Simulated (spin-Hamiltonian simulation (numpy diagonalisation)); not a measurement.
# A nitrogen-centred radical: resonance fields against angle

Each point is a computed resonance of a nitrogen-centred radical at 9.4 GHz for one direction of the field in the xy plane. Spin S = 1/2; g = 2.0059, 2.0049 and 2.0022 along x, y and z; A⊥(¹⁴N) = 11.3 MHz and A∥(¹⁴N) = 72.5 MHz.

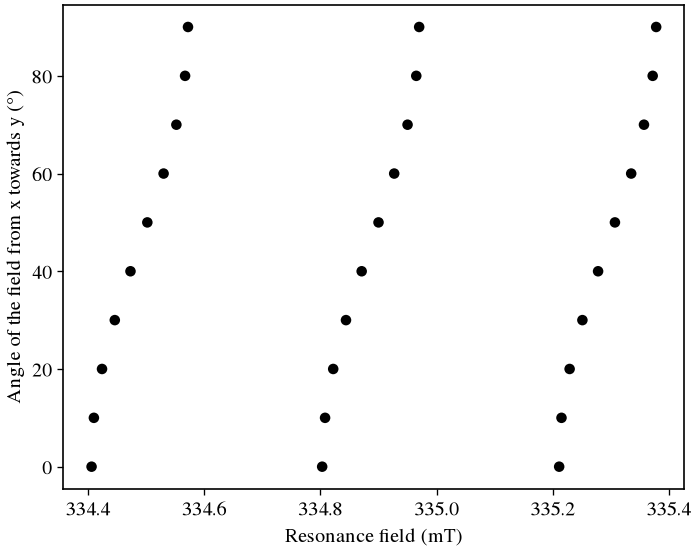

The ¹⁴N nucleus, with spin 1, splits the resonance into three. With the field along x the lines run from 334.4 to 335.2 mT, so |A| = g μ_B ΔB/h = 11.3 MHz for a mean step of 0.40 mT. With the field along y the lines run from 334.6 to 335.4 mT, so |A| = g μ_B ΔB/h = 11.3 MHz for a mean step of 0.40 mT.
